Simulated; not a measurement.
# Mg/GaN/Mg, plane by plane

A film of GaN between Mg on both sides, with empty space beyond the electrodes. The picture shows the structure after relaxing the atoms with PBE.

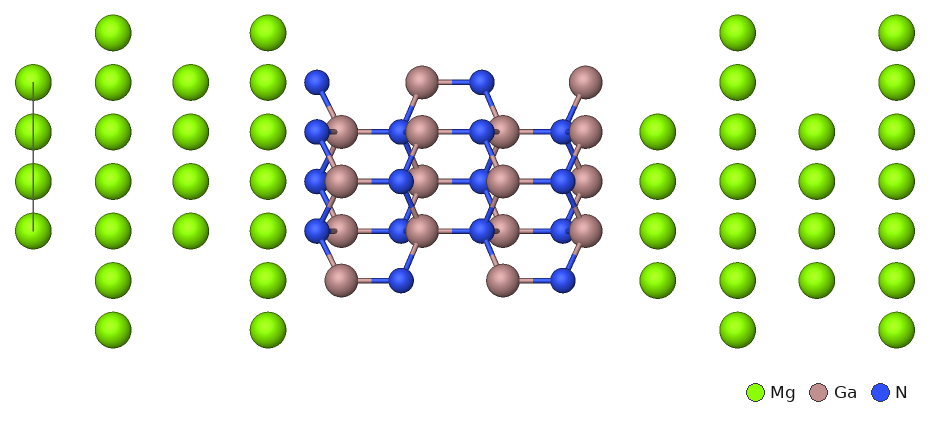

GaN has the wurtzite structure here. Left to right the picture shows four planes of Mg, eight planes that each hold Ga or N, and four planes of Mg. From its first to its last plane the GaN film measures 8.73 Å. Next to it the electrodes' nearest planes stand 1.59 Å away on the left and 2.34 Å on the right. To share one net in the plane, the materials are stretched (+) or compressed (−) along the interface: Mg by +0.9 %.

| plane | atoms | distance to the next (Å) |
| --- | --- | --- |
| 1 | 1 Mg | 2.59 |
| 2 | 1 Mg | 2.52 |
| 3 | 1 Mg | 2.51 |
| 4 | 1 Mg | 1.59 |
| 5 | 1 N | 0.79 |
| 6 | 1 Ga | 1.94 |
| 7 | 1 N | 0.68 |
| 8 | 1 Ga | 1.94 |
| 9 | 1 N | 0.68 |
| 10 | 1 Ga | 1.95 |
| 11 | 1 N | 0.74 |
| 12 | 1 Ga | 2.34 |
| 13 | 1 Mg | 2.60 |
| 14 | 1 Mg | 2.57 |
| 15 | 1 Mg | 2.60 |
| 16 | 1 Mg |  |

The run (relaxation of atoms, PBE, Mg2GaN, 16 atoms, k-mesh 8×8×1, cutoff 420 eV) took 50 s on 4 threads of Arm Neoverse V1, shared host.
